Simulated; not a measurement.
## Simulated STM of Ag(110)-(1x3)-F, longbridge site

Aim: Tersoff-Hamann images and vacuum spectra of Ag(110)-(1x3)-F, longbridge site.

Program: an electronic-structure code. Level of theory: plane-wave DFT, PBE-D3(BJ), built-in PAW, in the first sound run; inputs show where later runs differ. Results are calculated unless marked as measured.

### 1. Starting point

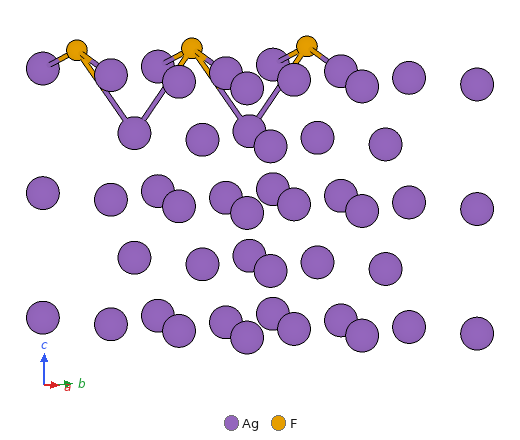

Start, viewed from the side, with the c axis up; silver purple, fluorine orange. 1×2×1 cells are drawn. Bonds to atoms that aren't drawn are left out. Some periodic images of atoms are drawn too.

The cell holds 16 atoms: 15 Ag and 1 F. Its edges and angles: a = 12.270 Å, b = 2.892 Å, c = 23.284 Å, α = 90.0°, β = 90.0°, γ = 90.0°. Vacuum lies along c.

Structure file:

```cif
data_structure
_symmetry_space_group_name_H-M 'P 1'
_symmetry_Int_Tables_number 1
_cell_length_a 12.2700
_cell_length_b 2.8921
_cell_length_c 23.2841
_cell_angle_alpha 90.000
_cell_angle_beta 90.000
_cell_angle_gamma 90.000
_cell_volume 826.25
loop_
_atom_site_label
_atom_site_type_symbol
_atom_site_fract_x
_atom_site_fract_y
_atom_site_fract_z
_atom_site_occupancy
Ag1 Ag 0.00000 0.00000 0.36506 1
Ag2 Ag 0.33333 0.00000 0.36506 1
Ag3 Ag 0.66667 0.00000 0.36506 1
Ag4 Ag 0.16667 0.50000 0.42716 1
Ag5 Ag 0.50000 0.50000 0.42716 1
Ag6 Ag 0.83333 0.50000 0.42716 1
Ag7 Ag 0.00000 0.00000 0.48926 1
Ag8 Ag 0.33333 0.00000 0.48926 1
Ag9 Ag 0.66667 0.00000 0.48926 1
Ag10 Ag 0.16667 0.50000 0.55137 1
Ag11 Ag 0.50000 0.50000 0.55137 1
Ag12 Ag 0.83333 0.50000 0.55137 1
Ag13 Ag 0.00000 0.00000 0.61347 1
Ag14 Ag 0.33333 0.00000 0.61347 1
Ag15 Ag 0.66667 0.00000 0.61347 1
F16 F 0.16667 0.00000 0.63494 1
```

### 2. Relaxation

The structure is relaxed first, because levels and dipoles at a surface follow the positions of the outer atoms.

input.yaml

```yaml
crystal:
  lattice:
    - [12.27, 0.0, 0.0]
    - [0.0, 2.8920667351, 0.0]
    - [0.0, 0.0, 23.2841334701]
  atoms:
    - { symbol: Ag, position: [0.0, 0.0, 0.3650554577] }
    - { symbol: Ag, position: [0.33333333, 0.0, 0.3650554577] }
    - { symbol: Ag, position: [0.66666667, 0.0, 0.3650554577] }
    - { symbol: Ag, position: [0.16666667, 0.5, 0.4271592662] }
    - { symbol: Ag, position: [0.5, 0.5, 0.4271592662] }
    - { symbol: Ag, position: [0.83333333, 0.5, 0.4271592662] }
    - { symbol: Ag, position: [0.0, 0.0, 0.4892630748] }
    - { symbol: Ag, position: [0.33333333, 0.0, 0.4892630748] }
    - { symbol: Ag, position: [0.66666667, 0.0, 0.4892630748] }
    - { symbol: Ag, position: [0.16666667, 0.5, 0.5513668833] }
    - { symbol: Ag, position: [0.5, 0.5, 0.5513668833] }
    - { symbol: Ag, position: [0.83333333, 0.5, 0.5513668833] }
    - { symbol: Ag, position: [0.0, 0.0, 0.6134706919] }
    - { symbol: Ag, position: [0.33333333, 0.0, 0.6134706919] }
    - { symbol: Ag, position: [0.66666667, 0.0, 0.6134706919] }
    - { symbol: F, position: [0.1666666667, 0.0, 0.6349445423] }
kpoints:
  mp_grid: { grid: [3, 10, 1] }
hamiltonian:
  xc: pbe
  dispersion: d3bj
scf:
  occupations: { method: fermi_dirac, width: 0.1 }
  convergence: { dr2_threshold: 1.0e-08 }
efield:
  axis: 3
  dipole_correction: true
  ramp_position: 0.97
  ramp_width: 0.06
relax:
  f_tol: 0.015
  max_steps: 90
  constraints: [{ sites: [0, 1, 2, 3, 4, 5] }]
output:
  write_potential: true
  write_density: true
  volumetric_format: npy
```

On the command line:

```sh
dft run input.yaml --threads 4 --pin off --max-ram 12288MiB --backend cpu --events-out ev --progress --plain --runs-dir out
```

Numbers of over 12 decimals in the logs are rounded to 6 here.

Output:

```text
Engine: dft, aarch64-unknown-linux-gnu
Pseudopotentials: kind: paw
Pseudopotential: Ag, paw, valence charge 19, recommended cutoff 420 eV (normal), Ag.paw
Pseudopotential: F, paw, valence charge 7, recommended cutoff 420 eV (normal), F.paw
Functional definition: PBE
  parameter kappa = 0.804
  parameter beta = 0.066725
  exchange = pbe_x(kappa = kappa, mu = beta*pi^2/3)
  correlation = pbe_c(beta = beta)
Crystal: 16 atoms, lattice volume = 826.253 Å³
Basis set: ecut = 420 eV, 16097 PW (Γ), exchange–correlation on 180×40×320 points (8 copies of the dense FFT grid, shifted against one another)
Bands: 176, of which v1, the nominal top of the filled ones, is band 146 counted from 1 (145 counted from 0)
Symmetry: 4 space group operations
Space group: Pmm2 (ITA 25), of the structure as read, at distance tolerance 9.4e-5 Å
k-points: 12 of 30
Non-local potential: Ag, projectors of the file, l = 0: 3, l = 1: 2, l = 2: 2, l = 3: 1
Non-local potential: F, projectors of the file, l = 0: 2, l = 1: 2, l = 2: 1
PAW form: soft (Blöchl's): semilocal exchange-correlation on the pseudo side does not see the compensation charge
PAW one-centre angular grid: Ag, 590 points (default); XC on 64 Gauss nodes
PAW one-centre angular grid: F, 110 points (default); XC on 64 Gauss nodes
Initial density: superposition of atomic densities (neutral atoms: chi_scale 0, normalization atom), corrected by the library's trained network
Initial wavefunctions: pseudopotential atomic-orbital guess
Functional: x = pbe(κ = 0.804, μ = 0.219515), c = pbe(β = 0.066725)
SCF iter   1: F=—  HF=-114668.085529 eV  |F-HF|=—  |Δ(HF+E_count)|=         —  Δρ=1.22e-3  dr2=3.68e-2  ethr=1.77e-3  p=-0.041 e·Å  D=-8.95e-3 V/Å  ΔV_dip=0.21 eV  dr2_dipole=7.24e-4  V_vac-E_F(+/−)=4.30/4.09 eV  ⟨swp⟩=7.0  Hψ=8498  notcnv=0  defer=112
efield: sawtooth ramp at fractional position 0.9700 (set: `efield.ramp_position`, or a place that a band, a saddle search or an elastic batch's reference lends), width 0.0600; the density the first Hamiltonian is built on has a dipole p = -0.041 e·Å; the dipole correction subtracts the counter field D = -8.95e-3 V/Å, which shifts the + side's vacuum level by +0.21 eV against the − side's; the planar-averaged density in the ramp window peaks in size at 5.7e-6 e/Å³
preconditioner: auto → LDOS  [metal: Δε(μ)=0.052 eV  Ē_g=9.040 eV  σ=0.100 eV  W_gap=0.13  n_scr=142 (ndim 8)  ℏωp=16.9 eV  f_vac=0.627  D(μ)=4.83/eV (n_scr^D=22)  β→1.0]
SCF iter   2: F=—  HF=-114668.106604 eV  |F-HF|=—  |Δ(HF+E_count)|=   2.11e-2  Δρ=1.29e-3  dr2=2.07e-2  ethr=1.26e-5  p=-0.053 e·Å  D=-1.15e-2 V/Å  ΔV_dip=0.27 eV  dr2_dipole=8.45e-5  V_vac-E_F(+/−)=4.45/4.18 eV  ⟨swp⟩=2.6  Hψ=4691  notcnv=0  defer=168
SCF iter   3: F=—  HF=-114668.101978 eV  |F-HF|=—  |Δ(HF+E_count)|=   4.63e-3  Δρ=3.19e-4  dr2=8.84e-4  ethr=7.10e-6  p=-0.047 e·Å  D=-1.03e-2 V/Å  ΔV_dip=0.24 eV  dr2_dipole=3.27e-6  V_vac-E_F(+/−)=4.41/4.17 eV  ⟨swp⟩=2.1  Hψ=3552  notcnv=0  defer=168
SCF iter   4: F=—  HF=-114668.101883 eV  |F-HF|=—  |Δ(HF+E_count)|=   9.51e-5  Δρ=7.15e-5  dr2=5.74e-5  ethr=3.03e-7  p=-0.047 e·Å  D=-1.03e-2 V/Å  ΔV_dip=0.24 eV  dr2_dipole=6.38e-8  V_vac-E_F(+/−)=4.42/4.18 eV  ⟨swp⟩=2.7  Hψ=3608  notcnv=0  defer=168
SCF iter   5: F=—  HF=-114668.101841 eV  |F-HF|=—  |Δ(HF+E_count)|=   4.20e-5  Δρ=3.04e-5  dr2=7.78e-6  ethr=1.97e-8  p=-0.047 e·Å  D=-1.03e-2 V/Å  ΔV_dip=0.24 eV  dr2_dipole=1.11e-7  V_vac-E_F(+/−)=4.42/4.18 eV  ⟨swp⟩=2.2  Hψ=3323  notcnv=0  defer=168
SCF iter   6: F=—  HF=-114668.101951 eV  |F-HF|=—  |Δ(HF+E_count)|=   1.11e-4  Δρ=7.19e-6  dr2=5.64e-7  ethr=2.66e-9  p=-0.047 e·Å  D=-1.02e-2 V/Å  ΔV_dip=0.24 eV  dr2_dipole=2.71e-8  V_vac-E_F(+/−)=4.42/4.18 eV  ⟨swp⟩=2.1  Hψ=3399  notcnv=0  defer=167
SCF iter   7: F=—  HF=-114668.101952 eV  |F-HF|=—  |Δ(HF+E_count)|=   5.90e-7  Δρ=3.02e-6  dr2=1.14e-7  ethr=1.93e-10  p=-0.047 e·Å  D=-1.02e-2 V/Å  ΔV_dip=0.24 eV  dr2_dipole=1.16e-8  V_vac-E_F(+/−)=4.42/4.18 eV  ⟨swp⟩=2.5  Hψ=3248  notcnv=0  defer=167
SCF iter   8: F=—  HF=-114668.101952 eV  |F-HF|=—  |Δ(HF+E_count)|=   1.27e-7  Δρ=1.00e-6  dr2=1.12e-8  ethr=3.91e-11  p=-0.047 e·Å  D=-1.02e-2 V/Å  ΔV_dip=0.24 eV  dr2_dipole=6.26e-10  V_vac-E_F(+/−)=4.42/4.18 eV  ⟨swp⟩=2.0  Hψ=2977  notcnv=0  defer=167
SCF iter   9: F=-114668.101952 eV  HF=-114668.101952 eV  |F-HF|=9.92e-9  |Δ(HF+E_count)|=   1.11e-8  Δρ=3.68e-7  dr2=1.11e-9  ethr=3.42e-12  p=-0.047 e·Å  D=-1.02e-2 V/Å  ΔV_dip=0.24 eV  dr2_dipole=1.59e-11  V_vac-E_F(+/−)=4.42/4.18 eV  ⟨swp⟩=8.2  Hψ=12164  notcnv=0
SCF 1 converged in 9 iterations: F = -114668.101952 eV  dr2 = 1.11e-9
  greatest PAW one-centre occupation: 1.000 electrons in one spin orbital (limit 2), on the Ag atom at site 11 (counted from 0), in its partial waves of l = 0
relax step   1: F+E_penalty+E_count = -114668.10195221 eV  Δ(F+E_penalty+E_count) = +0.000e0 eV  max|allowed force component| = 1.726e0 eV/Å  Δτ_max = 0.0000 Å  (9 SCF iters, accepted)
Initial density: handed on by an earlier stage of this run
Initial wavefunctions: those handed on with the density
iter 1 solved again at ethr=6.09e-5 eV; its pass at ethr=3.10e-3 eV (dr2=1.78e-1 eV) is discarded
SCF iter   1: F=—  HF=-114668.458777 eV  |F-HF|=—  |Δ(HF+E_count)|=         —  Δρ=2.70e-3  dr2=1.72e-1  ethr=6.09e-5  p=-0.047 e·Å  D=-1.02e-2 V/Å  ΔV_dip=0.24 eV  dr2_dipole=2.64e-2  V_vac-E_F(+/−)=4.44/4.20 eV  ⟨swp⟩=2.0  Hψ=7773  notcnv=0  defer=176
efield: sawtooth ramp at fractional position 0.9700 (set: `efield.ramp_position`, or a place that a band, a saddle search or an elastic batch's reference lends), width 0.0600; the density the first Hamiltonian is built on has a dipole p = -0.047 e·Å; the dipole correction subtracts the counter field D = -1.02e-2 V/Å, which shifts the + side's vacuum level by +0.24 eV against the − side's; the planar-averaged density in the ramp window peaks in size at 1.9e-7 e/Å³
preconditioner: auto → LDOS  [metal: Δε(μ)=0.047 eV  Ē_g=9.041 eV  σ=0.100 eV  W_gap=0.12  n_scr=142 (ndim 8)  ℏωp=16.9 eV  f_vac=0.626  D(μ)=4.71/eV (n_scr^D=20)  β→1.0]
SCF iter   2: F=—  HF=-114668.435369 eV  |F-HF|=—  |Δ(HF+E_count)|=   2.34e-2  Δρ=2.01e-3  dr2=5.25e-2  ethr=5.88e-5  p=-0.111 e·Å  D=-2.42e-2 V/Å  ΔV_dip=0.56 eV  dr2_dipole=5.10e-4  V_vac-E_F(+/−)=4.74/4.17 eV  ⟨swp⟩=2.1  Hψ=3355  notcnv=0  defer=176
SCF iter   3: F=—  HF=-114668.423188 eV  |F-HF|=—  |Δ(HF+E_count)|=   1.22e-2  Δρ=7.68e-4  dr2=5.25e-3  ethr=1.80e-5  p=-0.090 e·Å  D=-1.98e-2 V/Å  ΔV_dip=0.46 eV  dr2_dipole=7.70e-5  V_vac-E_F(+/−)=4.64/4.18 eV  ⟨swp⟩=2.0  Hψ=4150  notcnv=0  defer=181
[...]
SCF iter   8: F=-114668.471637 eV  HF=-114668.471637 eV  |F-HF|=3.28e-8  |Δ(HF+E_count)|=   8.73e-8  Δρ=6.09e-7  dr2=3.73e-9  ethr=3.42e-12  p=-0.116 e·Å  D=-2.53e-2 V/Å  ΔV_dip=0.59 eV  dr2_dipole=5.39e-11  V_vac-E_F(+/−)=4.77/4.18 eV  ⟨swp⟩=8.6  Hψ=12371  notcnv=0
SCF 3 converged in 8 iterations: F = -114668.471637 eV  dr2 = 3.73e-9
relax step   3: F+E_penalty+E_count = -114668.47163668 eV  Δ(F+E_penalty+E_count) = -4.975e-2 eV  max|allowed force component| = 8.815e-2 eV/Å  Δτ_max = 0.1082 Å  (8 SCF iters, accepted)
[...]
relax step   4: F+E_penalty+E_count = -114668.47705067 eV  Δ(F+E_penalty+E_count) = -5.414e-3 eV  max|allowed force component| = 2.443e-2 eV/Å  Δτ_max = 0.0623 Å  (8 SCF iters, accepted)
SCF iter   1: F=—  HF=-114668.477407 eV  |F-HF|=—  |Δ(HF+E_count)|=         —  Δρ=1.68e-4  dr2=3.23e-4  ethr=1.23e-6  p=-0.130 e·Å  D=-2.85e-2 V/Å  ΔV_dip=0.66 eV  dr2_dipole=3.21e-5  V_vac-E_F(+/−)=4.85/4.18 eV  ⟨swp⟩=3.2  Hψ=3878  notcnv=0  defer=177
efield: sawtooth ramp at fractional position 0.9700 (set: `efield.ramp_position`, or a place that a band, a saddle search or an elastic batch's reference lends), width 0.0600; the density the first Hamiltonian is built on has a dipole p = -0.130 e·Å; the dipole correction subtracts the counter field D = -2.85e-2 V/Å, which shifts the + side's vacuum level by +0.66 eV against the − side's; the planar-averaged density in the ramp window peaks in size at 4.0e-7 e/Å³
preconditioner: auto → LDOS  [metal: Δε(μ)=0.062 eV  Ē_g=9.071 eV  σ=0.100 eV  W_gap=0.15  n_scr=142 (ndim 8)  ℏωp=16.9 eV  f_vac=0.626  D(μ)=4.79/eV (n_scr^D=22)  β→1.0]
SCF iter   2: F=—  HF=-114668.477363 eV  |F-HF|=—  |Δ(HF+E_count)|=   4.43e-5  Δρ=1.43e-4  dr2=1.82e-4  ethr=1.11e-7  p=-0.128 e·Å  D=-2.80e-2 V/Å  ΔV_dip=0.65 eV  dr2_dipole=4.58e-6  V_vac-E_F(+/−)=4.84/4.18 eV  ⟨swp⟩=2.9  Hψ=4137  notcnv=0  defer=177
SCF iter   3: F=—  HF=-114668.477315 eV  |F-HF|=—  |Δ(HF+E_count)|=   4.73e-5  Δρ=4.29e-5  dr2=1.39e-5  ethr=6.22e-8  p=-0.129 e·Å  D=-2.82e-2 V/Å  ΔV_dip=0.66 eV  dr2_dipole=1.03e-7  V_vac-E_F(+/−)=4.84/4.18 eV  ⟨swp⟩=2.0  Hψ=3527  notcnv=0  defer=177
SCF iter   4: F=—  HF=-114668.477414 eV  |F-HF|=—  |Δ(HF+E_count)|=   9.80e-5  Δρ=1.09e-5  dr2=7.74e-7  ethr=4.75e-9  p=-0.129 e·Å  D=-2.82e-2 V/Å  ΔV_dip=0.66 eV  dr2_dipole=9.56e-9  V_vac-E_F(+/−)=4.84/4.18 eV  ⟨swp⟩=2.8  Hψ=4080  notcnv=0  defer=177
SCF iter   5: F=—  HF=-114668.477414 eV  |F-HF|=—  |Δ(HF+E_count)|=   3.12e-7  Δρ=2.18e-6  dr2=3.43e-8  ethr=2.65e-10  p=-0.129 e·Å  D=-2.81e-2 V/Å  ΔV_dip=0.66 eV  dr2_dipole=1.24e-12  V_vac-E_F(+/−)=4.84/4.18 eV  ⟨swp⟩=2.3  Hψ=3656  notcnv=0  defer=177
SCF iter   6: F=-114668.477414 eV  HF=-114668.477414 eV  |F-HF|=1.93e-8  |Δ(HF+E_count)|=   1.03e-7  Δρ=7.58e-7  dr2=6.97e-9  ethr=3.42e-12  p=-0.129 e·Å  D=-2.81e-2 V/Å  ΔV_dip=0.66 eV  dr2_dipole=1.80e-11  V_vac-E_F(+/−)=4.84/4.18 eV  ⟨swp⟩=8.9  Hψ=12626  notcnv=0
SCF 5 converged in 6 iterations: F = -114668.477414 eV  dr2 = 6.97e-9
relax step   5: F+E_penalty+E_count = -114668.47741394 eV  Δ(F+E_penalty+E_count) = -3.633e-4 eV  max|allowed force component| = 6.404e-3 eV/Å  Δτ_max = 0.0081 Å  (6 SCF iters, accepted)
NSCF: frozen V_eff on 12 k-points
the search or the solves at the SCF's close seem to have found levels that the self-consistency loop had missed (the run counts 1). By its estimate they hold under 1e-12 electrons; where the run keeps them, the occupations were computed again with them
WARN: The output density's exchange-correlation potential varies sharply where the density is thin. Do not read a vacuum level from v_tot or v_xc, or from such a field of the output density. On a cell that repeats whose density bears no net charge and no dipole along the vacuum's axis use v_es (v_loc + v_h of the components); under efield.dipole_correction with no amplitude use v_es + v_field, which holds any externa [...]
SCF converged after 6 iterations
Free energy (F): -114668.477414 eV
Harris-Foulkes:  -114668.477414 eV  (|F-HF|=1.93e-8)
Internal energy: -114668.325517 eV  (E = F + TS)
E sigma→0 (E₀):  -114668.401466 eV
Entropy (-TS):   -0.151897 eV (-9.494 meV/atom)
Fermi energy:    2.351663 eV
Dipole field:    D = -0.028142 V/Å  (p = -0.128500 e·Å, saw-weighted, corrected)
Work function:   Φ+ = 4.8393 eV   Φ− = 4.1840 eV
Levels:          The Fermi level and band energies are counted from a zero that moves with the ramp; work functions are not
--- Per-component energies (eV) ---
  E_band       = -7767.758216
  E_kinetic    = 8114.948211
  E_local      = -430699.640348  (includes V_loc(G=0)·N_el)
  E_nonlocal   = 1280.598707
  E_hartree    = 211701.715262
  E_xc         = -2845.140785
  E_vxc        = -3614.707892  (∫ρ·V_xc dr)
  E_paw        = -58737.815407  (= ΣΔE_a)
  E_vpaw       = -6251.087340  (= ΣTr[D̂ρ^β])
  E_aug_tail   = 0.006907  (compensation charges beyond the density's cutoff)
  E_efield     = 0.001808  (sawtooth field / dipole correction)
  E_vefield    = -1.306919  (∫n·V_field dr)
  E_ewald      = 156523.127857
  E_disp       = -6.127728  (pairwise vdW)
  E_smearing   = -0.151897  (= −TS)
  E_closure    = -0.000000  (closes the sum)
  Σ components = -114668.477414   (vs F -114668.477414, Δ=0.00e0)
--- Forces (eV/Å), atoms counted from 1 ---
  atom   1  Ag    -0.00540483     0.00000000     0.22180156
  atom   2  Ag     0.00540483     0.00000000     0.22180156
  atom   3  Ag     0.00000000     0.00000000     0.19549851
  atom   4  Ag     0.00000000     0.00000000    -0.17201340
  atom   5  Ag    -0.00343712     0.00000000    -0.23512105
  atom   6  Ag     0.00343712     0.00000000    -0.23512105
  atom   7  Ag    -0.00078181     0.00000000     0.00050982
  atom   8  Ag     0.00078181     0.00000000     0.00050982
  atom   9  Ag     0.00000000     0.00000000     0.00108777
  atom  10  Ag     0.00000000     0.00000000    -0.00640351
  atom  11  Ag     0.00115641     0.00000000     0.00146929
  atom  12  Ag    -0.00115641     0.00000000     0.00146929
  atom  13  Ag     0.00006509     0.00000000     0.00054377
  atom  14  Ag    -0.00006509     0.00000000     0.00054377
  atom  15  Ag     0.00000000     0.00000000    -0.00127823
  atom  16  F      0.00000000     0.00000000     0.00468069
  max |Σ_I F_I| component: 2.14e-5 eV/Å
--- Band table (eV; the first three rows and the last of 12) ---
  k-point 0: bands = [... 142 lower, -0.2595, 0.2707, 0.2727, 0.9799, 1.0342, 1.3765, 1.7425, 2.2737, ... 26 higher]
  k-point 1: bands = [... 142 lower, 0.0606, 0.1268, 0.4822, 1.1807, 1.4033, 1.7066, 2.0724, 2.5555, ... 26 higher]
  k-point 2: bands = [... 142 lower, 0.0436, 0.6896, 0.9562, 1.7165, 2.1967, 2.4557, 2.8294, 3.2347, ... 26 higher]
  k-point 11: bands = [... 142 lower, 2.5397, 2.9225, 3.1521, 3.4249, 3.6501, 4.0243, 4.0834, 4.7304, ... 26 higher]
--- Relaxed structure (5 steps of the walk, 5 accepted, 0 SCFs on fresh bases) ---
  F+E_penalty+E_count = -114668.47741394 eV   max|allowed force component| = 6.404e-3 eV/Å
  atoms:
    - { symbol: Ag, position: [1.666666665789407e-9, 0.0, 0.3650554577] }
    - { symbol: Ag, position: [0.333333, 0.0, 0.3650554577] }
    - { symbol: Ag, position: [0.666667, 0.0, 0.3650554577] }
    - { symbol: Ag, position: [0.166667, 0.5, 0.4271592662] }
    - { symbol: Ag, position: [0.500000, 0.5, 0.4271592662] }
    - { symbol: Ag, position: [0.833333, 0.5, 0.4271592662] }
    - { symbol: Ag, position: [-0.00102162, 0.0, 0.490087] }
    - { symbol: Ag, position: [0.334355, 0.0, 0.490087] }
    - { symbol: Ag, position: [0.666667, 0.0, 0.488787] }
    - { symbol: Ag, position: [0.166667, 0.5, 0.550659] }
    - { symbol: Ag, position: [0.501428, 0.5, 0.553158] }
    - { symbol: Ag, position: [0.831905, 0.5, 0.553158] }
    - { symbol: Ag, position: [-0.007927, 0.0, 0.613112] }
    - { symbol: Ag, position: [0.341260, 0.0, 0.613112] }
    - { symbol: Ag, position: [0.666667, 0.0, 0.612237] }
    - { symbol: F, position: [0.166667, 0.0, 0.645736] }
```

The job ended after 4.9 min (4 threads of Arm Neoverse V1, shared host; peak memory 3.2 GiB; 19 min of CPU time).

Step by step:

```
step  energy less that of the first step (eV)  largest force component (eV/Å)
   1                                   0.0000                          1.7264
   2                                  -0.3199                          0.4039
   3                                  -0.3697                          0.0882
   4                                  -0.3751                          0.0244
   5                                  -0.3755                          0.0064
```

The run keeps the 4 symmetry operations that it works with, so distortions that break them were not tested.

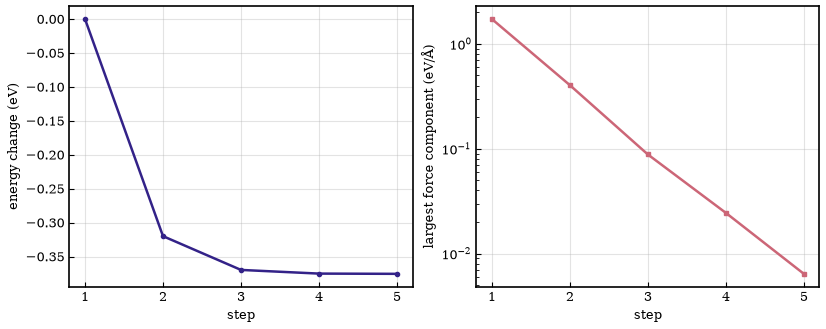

Energy and largest force along the relaxation.

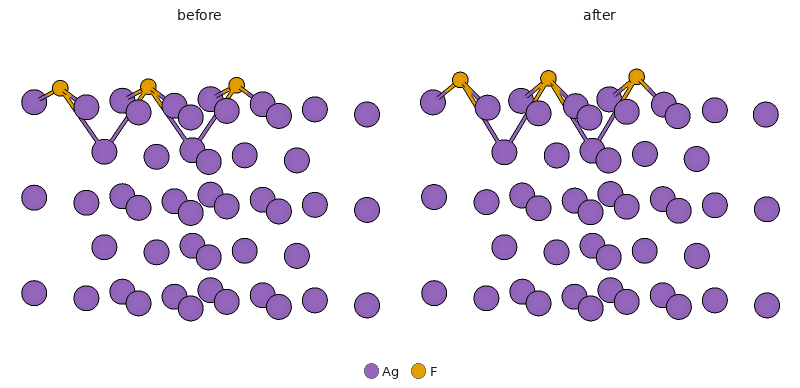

Before and after, at one scale. Bonds to atoms that aren't drawn are left out.

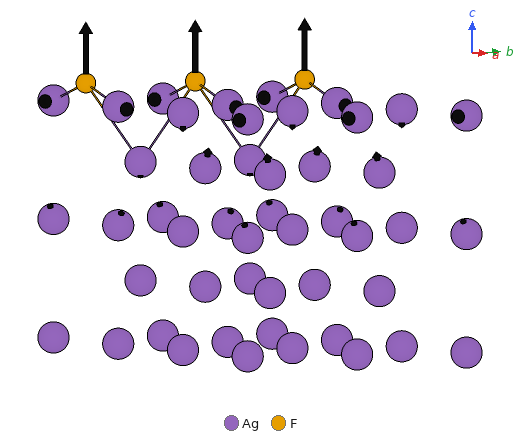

Displacements in the relaxation, exaggerated; the longest in the cell stands for 0.25 Å. Bonds to atoms that aren't drawn are left out. 1×2×1 cells are drawn. Some periodic images of atoms are drawn too.

The atoms that moved most (Å):

```
atom      dx     dy      dz  length
 F16   0.000  0.000   0.251   0.251
Ag14   0.097  0.000  -0.008   0.098
Ag13  -0.097  0.000  -0.008   0.098
Ag11   0.018  0.000   0.042   0.045
Ag12  -0.018  0.000   0.042   0.045
Ag15   0.000  0.000  -0.029   0.029
 Ag8   0.013  0.000   0.019   0.023
 Ag7  -0.013  0.000   0.019   0.023
```

Final coordinates:

```cif
data_structure
_symmetry_space_group_name_H-M 'P 1'
_symmetry_Int_Tables_number 1
_cell_length_a 12.2700
_cell_length_b 2.8921
_cell_length_c 23.2841
_cell_angle_alpha 90.000
_cell_angle_beta 90.000
_cell_angle_gamma 90.000
_cell_volume 826.25
loop_
_atom_site_label
_atom_site_type_symbol
_atom_site_fract_x
_atom_site_fract_y
_atom_site_fract_z
_atom_site_occupancy
Ag1 Ag 0.00000 0.00000 0.36506 1
Ag2 Ag 0.33333 0.00000 0.36506 1
Ag3 Ag 0.66667 0.00000 0.36506 1
Ag4 Ag 0.16667 0.50000 0.42716 1
Ag5 Ag 0.50000 0.50000 0.42716 1
Ag6 Ag 0.83333 0.50000 0.42716 1
Ag7 Ag 0.99898 0.00000 0.49009 1
Ag8 Ag 0.33435 0.00000 0.49009 1
Ag9 Ag 0.66667 0.00000 0.48879 1
Ag10 Ag 0.16667 0.50000 0.55066 1
Ag11 Ag 0.50143 0.50000 0.55316 1
Ag12 Ag 0.83191 0.50000 0.55316 1
Ag13 Ag 0.99207 0.00000 0.61311 1
Ag14 Ag 0.34126 0.00000 0.61311 1
Ag15 Ag 0.66667 0.00000 0.61224 1
F16 F 0.16667 0.00000 0.64574 1
```

Numbers from this step:

```
energy at zero smearing        : -114668.4015 eV
work function, upper face      : 4.839 eV
work function, lower face      : 4.184 eV
dipole along the normal        : -0.1285 e·Å
step between the vacuum levels : 0.6552 eV
```

The relaxation took 5 steps and lowered the energy by 0.38 eV; the largest force on the free atoms ends at 0.0064 eV/Å.

The work function of the upper face is 4.84 eV.

(Continued in part 2 of 3.)

[Logs are printed without paths, hosts, clocks, repeated set-up lines and the standing remarks that a program may print on its own settings, such as how far it seeks lower states.]

[Hosts, paths, dates, database ids (printed as entryN), source tags and the programs' standing remarks are cut or masked in the printed files.]
